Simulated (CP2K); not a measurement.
# B3LYP/6-31G(d) (spherical functions) run of C2H7Al (SMILES [CH3][AlH][CH3])

What is the energy change on altering one bond length of C2H7Al at B3LYP/6-31G* (spherical functions)? 

Program for the calculation: CP2K 2026.2.

2 further runs of the same task are left out: 2 set aside as unsound or not needed.

## Step 1: The system as given

The species is C2H7Al (10 atoms), meant as a singlet with charge 0. As SMILES, `[CH3][AlH][CH3]`. Geometry: relaxed at PBE0-D4/def2-TZVP.

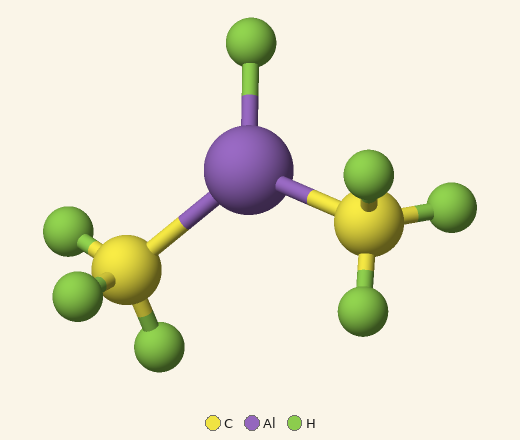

The structure, seen from a chosen angle (carbon yellow, aluminium purple, hydrogen green).

## Step 2: The energy at B3LYP/6-31G(d) (spherical functions)

File gas.inp:

```
&FORCE_EVAL
  METHOD Quickstep
  &DFT
    BASIS_SET_FILE_NAME ./6_31gs.basis
    POTENTIAL_FILE_NAME POTENTIAL
    &QS
      METHOD GAPW
      EPS_DEFAULT 1.0E-10
    &END QS
    &MGRID
      CUTOFF 280
      REL_CUTOFF 50
      NGRIDS 4
    &END MGRID
    &POISSON
      PERIODIC NONE
      POISSON_SOLVER WAVELET
    &END POISSON
    &SCF
      SCF_GUESS ATOMIC
      EPS_SCF 1.0E-07
      MAX_SCF 100
      ADDED_MOS 3
      &DIAGONALIZATION
        ALGORITHM STANDARD
      &END DIAGONALIZATION
      &MIXING
        METHOD DIRECT_P_MIXING
        ALPHA 0.4
      &END MIXING
    &END SCF
    &XC
      &XC_FUNCTIONAL
        &HYB_GGA_XC_B3LYP
        &END HYB_GGA_XC_B3LYP
      &END XC_FUNCTIONAL
      &HF
        FRACTION 0.2
        &SCREENING
          EPS_SCHWARZ 1.0E-10
        &END SCREENING
        &MEMORY
          MAX_MEMORY 1050
        &END MEMORY
      &END HF
    &END XC
    &PRINT
      &MOMENTS
        PERIODIC F
        REFERENCE COM
        MAX_MOMENT 1
      &END MOMENTS
      &MO ON
        ENERGIES T
        OCCUPATION_NUMBERS T
        NDIGITS 6
        &EACH
          QS_SCF 0
        &END EACH
        ADD_LAST NUMERIC
      &END MO
      &LOWDIN ON
      &END LOWDIN
      &HIRSHFELD OFF
      &END HIRSHFELD
    &END PRINT
  &END DFT
  &SUBSYS
    &CELL
      ABC 13.8 13.8 13.8
      PERIODIC NONE
    &END CELL
    &COORD
      C     -1.219100     0.923600    -0.783300
      Al     0.496800     0.021800    -0.536400
      C      0.903900    -0.949000     1.109700
      H     -2.054000     0.233200    -0.621200
      H     -1.337000     1.368500    -1.773800
      H     -1.340300     1.723700    -0.043600
      H      1.605700     0.078800    -1.681200
      H      0.069000    -0.980000     1.814000
      H      1.201900    -1.980900     0.894300
      H      1.756300    -0.490900     1.624500
    &END COORD
    &TOPOLOGY
      &CENTER_COORDINATES
      &END CENTER_COORDINATES
    &END TOPOLOGY
    &KIND C
      BASIS_SET 6-31Gs
      POTENTIAL ALL
      LEBEDEV_GRID 194
      RADIAL_GRID 100
    &END KIND
    &KIND Al
      BASIS_SET 6-31Gs
      POTENTIAL ALL
      LEBEDEV_GRID 194
      RADIAL_GRID 100
    &END KIND
    &KIND H
      BASIS_SET 6-31Gs
      POTENTIAL ALL
      LEBEDEV_GRID 194
      RADIAL_GRID 100
    &END KIND
  &END SUBSYS
&END FORCE_EVAL

&GLOBAL
  PROJECT gas
  RUN_TYPE ENERGY
  PRINT_LEVEL MEDIUM
&END GLOBAL
```

The run is started by

```bash
$ OMP_NUM_THREADS=1 cp2k.psmp -i gas.inp > gas.out 2>&1
```

Log:

```text
CP2K| version string:                                       CP2K version 2026.2
[...]
 GLOBAL| Method name                                                        CP2K
[...]
 GLOBAL| Run type                                                         ENERGY
[...]
 DFT| Spin restricted Kohn-Sham (RKS) calculation                            RKS
 DFT| Multiplicity                                                             1
[...]
 DFT| Charge                                                                   0
[...]
 FUNCTIONAL| HYB_GGA_XC_B3LYP:
[...]
 QS| Method:                                                                GAPW
[...]
 QS| Density cutoff [a.u.]:                                                140.0
[...]
 QS| Relative density cutoff [a.u.]:                                        25.0
[...]
                             - Atoms:                                         10
[...]
                             - Spherical basis functions:                     60
[...]
 Number of electrons:                                                         32
[...]
     1 P_Mix/Diag. 0.40E+00    5.2     0.54323113      -323.0014474956 -3.23E+02
[...]
    13 DIIS/Diag.  0.73E-07    3.0     0.00000008      -322.8578651970 -9.09E-13
  *** SCF run converged in    13 steps ***
[...]
  Overlap energy of the core charge distribution:               0.00000467202242
  Self energy of the core charge distribution:               -174.04107719415575
  Core Hamiltonian energy:                                   -143.99947834297001
  Hartree energy:                                              55.71800300250286
  Exchange-correlation energy:                                 -9.02076123130537
  Hartree-Fock Exchange energy:                                -6.20453830689035
[...]
                     Mulliken Population Analysis
 #  Atom  Element  Kind  Atomic population                           Net charge
       1     C        1          6.711709                             -0.711709
       2     Al       2         12.419983                              0.580017
       3     C        1          6.710966                             -0.710966
       4     H        3          0.840240                              0.159760
       5     H        3          0.834740                              0.165260
       6     H        3          0.840747                              0.159253
       7     H        3          1.123954                             -0.123954
       8     H        3          0.839969                              0.160031
       9     H        3          0.838311                              0.161689
      10     H        3          0.839380                              0.160620
 # Total charge                             32.000000                  0.000000
[...]
  Dipole moment [Debye]
    X= -0.4938277E+00 Y= -0.2729676E-01 Z=  0.5308378E+00  Total=      0.7255341
 ENERGY| Total FORCE_EVAL ( QS ) energy [hartree]           -322.857865197003321
[...]
```

It took 43 s on 1 thread of Arm Neoverse V2, shared host; peak memory 1.1 GiB.

## Step 3: The distorted shape at the same level

File molecule.xyz:

```xyz
10

C     -1.263808     1.078412    -0.750984
Al     0.452092     0.176612    -0.504084
C      0.859192    -0.794188     1.142016
H     -2.098708     0.388012    -0.588884
H     -1.381708     1.523312    -1.741484
H     -1.385008     1.878512    -0.011284
H      1.560992     0.233612    -1.648884
H      0.024292    -0.825188     1.846316
H      1.201900    -1.980900     0.894300
H      1.711592    -0.336088     1.656816
```

File molecule.inp:

```
&FORCE_EVAL
 METHOD Quickstep
 &DFT
  BASIS_SET_FILE_NAME ./6_31gs.basis
  POTENTIAL_FILE_NAME POTENTIAL
  &QS
   METHOD GAPW
   EPS_DEFAULT 1.0E-10
  &END QS
  &MGRID
   CUTOFF 280
   REL_CUTOFF 50
   NGRIDS 4
  &END MGRID
  &POISSON
   PERIODIC NONE
   POISSON_SOLVER WAVELET
  &END POISSON
  &SCF
   SCF_GUESS ATOMIC
   EPS_SCF 1.0E-07
   MAX_SCF 100
   ADDED_MOS 10
   &DIAGONALIZATION
    ALGORITHM STANDARD
   &END DIAGONALIZATION
   &MIXING
    METHOD DIRECT_P_MIXING
    ALPHA 0.4
   &END MIXING
  &END SCF
  &XC
   &XC_FUNCTIONAL
    &HYB_GGA_XC_B3LYP
    &END HYB_GGA_XC_B3LYP
   &END XC_FUNCTIONAL
   &HF
    FRACTION 0.2
    &SCREENING
     EPS_SCHWARZ 1.0E-10
    &END SCREENING
    &MEMORY
     MAX_MEMORY 1050
    &END MEMORY
   &END HF
  &END XC
  &PRINT
   &MOMENTS
    PERIODIC F
    REFERENCE COM
    MAX_MOMENT 1
   &END MOMENTS
   &MO ON
    ENERGIES T
    OCCUPATION_NUMBERS T
    NDIGITS 6
    &EACH
     QS_SCF 0
    &END EACH
    ADD_LAST NUMERIC
   &END MO
   &LOWDIN ON
   &END LOWDIN
   &HIRSHFELD OFF
   &END HIRSHFELD
  &END PRINT
 &END DFT
 &SUBSYS
  &CELL
   ABC 13.9 13.9 13.9
   PERIODIC NONE
  &END CELL
  &TOPOLOGY
   COORD_FILE_NAME molecule.xyz
   COORD_FILE_FORMAT XYZ
   &CENTER_COORDINATES
   &END CENTER_COORDINATES
  &END TOPOLOGY
  &KIND C
   BASIS_SET 6-31Gs
   POTENTIAL ALL
   LEBEDEV_GRID 194
   RADIAL_GRID 100
  &END KIND
  &KIND Al
   BASIS_SET 6-31Gs
   POTENTIAL ALL
   LEBEDEV_GRID 194
   RADIAL_GRID 100
  &END KIND
  &KIND H
   BASIS_SET 6-31Gs
   POTENTIAL ALL
   LEBEDEV_GRID 194
   RADIAL_GRID 100
  &END KIND
 &END SUBSYS
&END FORCE_EVAL

&GLOBAL
 PROJECT_NAME molecule
 RUN_TYPE ENERGY
 PRINT_LEVEL MEDIUM
&END GLOBAL
```

The run is started by

```bash
$ OMP_NUM_THREADS=1 cp2k.psmp -i molecule.inp -o molecule.out
```

Log:

```text
CP2K| version string:                                       CP2K version 2026.2
[...]
 GLOBAL| Method name                                                        CP2K
[...]
 GLOBAL| Run type                                                         ENERGY
[...]
 DFT| Spin restricted Kohn-Sham (RKS) calculation                            RKS
 DFT| Multiplicity                                                             1
[...]
 DFT| Charge                                                                   0
[...]
 FUNCTIONAL| HYB_GGA_XC_B3LYP:
[...]
 QS| Method:                                                                GAPW
[...]
 QS| Density cutoff [a.u.]:                                                140.0
[...]
 QS| Relative density cutoff [a.u.]:                                        25.0
[...]
                             - Atoms:                                         10
[...]
                             - Spherical basis functions:                     60
[...]
 Number of electrons:                                                         32
[...]
     1 P_Mix/Diag. 0.40E+00    5.2     0.53826717      -322.9381232108 -3.23E+02
[...]
    13 DIIS/Diag.  0.16E-06    2.9     0.00000009      -322.8465045983 -3.41E-13
  *** SCF run converged in    13 steps ***
[...]
  Overlap energy of the core charge distribution:               0.00000391810682
  Self energy of the core charge distribution:               -174.04107719415575
  Core Hamiltonian energy:                                   -144.13198765988597
  Hartree energy:                                              55.82802049412936
  Exchange-correlation energy:                                 -8.98271838059502
  Hartree-Fock Exchange energy:                                -6.19356764488920
[...]
                     Mulliken Population Analysis
 #  Atom  Element  Kind  Atomic population                           Net charge
       1     C        1          6.711986                             -0.711986
       2     Al       2         12.420518                              0.579482
       3     C        1          6.680430                             -0.680430
       4     H        3          0.839636                              0.160364
       5     H        3          0.833931                              0.166069
       6     H        3          0.840628                              0.159372
       7     H        3          1.123293                             -0.123293
       8     H        3          0.836393                              0.163607
       9     H        3          0.877507                              0.122493
      10     H        3          0.835679                              0.164321
 # Total charge                             32.000000                  0.000000
[...]
  Dipole moment [Debye]
    X= -0.5395415E+00 Y=  0.1047154E+00 Z=  0.5567843E+00  Total=      0.7823549
 ENERGY| Total FORCE_EVAL ( QS ) energy [hartree]           -322.846504598305273
[...]
```

It took 43 s on 1 thread of Arm Neoverse V2, shared host; peak memory 1.1 GiB.

## Step 4: What came out

At B3LYP/6-31G* (spherical functions):

| quantity | value |
| --- | --- |
| first shape: total energy | -322.85787 Eh |
| first shape: dipole moment | 0.73 D |
| first shape: HOMO energy | -7.30 eV |
| first shape: LUMO energy | -0.93 eV |
| first shape: HOMO–LUMO gap | 6.37 eV |
| distorted shape: total energy | -322.84650 Eh |
| distorted shape: dipole moment | 0.78 D |
| distorted shape: HOMO energy | -7.32 eV |
| distorted shape: LUMO energy | -0.94 eV |
| distorted shape: HOMO–LUMO gap | 6.38 eV |
| energy change with the C3–H9 bond stretched from 1.095 to 1.260 Å | 0.309 eV |

What this shows: With the C3–H9 bond stretched from 1.095 to 1.260 Å the energy rises by 0.31 eV (29.8 kJ/mol). The first shape isn't relaxed at this level, so the change isn't measured from a minimum.
